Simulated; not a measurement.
# Band structure of AlN by PBE and HSE06

A single layer of AlN with a hexagonal cell, flat; a = 3.127 Å in the plane. The same cell and path were run with PBE and HSE06. Each set has its zero at its own valence-band top.

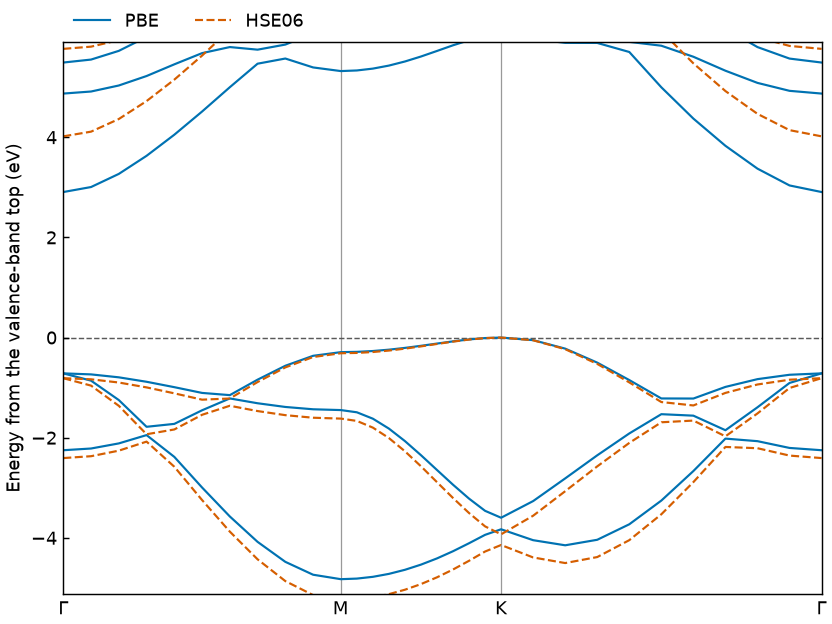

| functional | gap on the path (eV) | smallest vertical gap (eV) | valence top | conduction bottom |
| --- | --- | --- | --- | --- |
| PBE | 2.91 | 3.62 | K | Γ |
| HSE06 | 4.02 | 4.83 | K | Γ |

HSE06 gives the widest gap on this path, 4.02 eV, and PBE the narrowest, 2.91 eV: 1.11 eV apart. Both band edges stay at the same points.

Values given without a source come from calculations.

What the underlying runs cost (SCF and bands, AlN, 2 atoms, cutoff 420 eV), all on 12 threads of Arm Neoverse V2, shared host:

| level | k-mesh | wall time |
| --- | --- | --- |
| PBE | 12×12×1 | 10 s |
| HSE06 | 6×6×1 | 25 s |
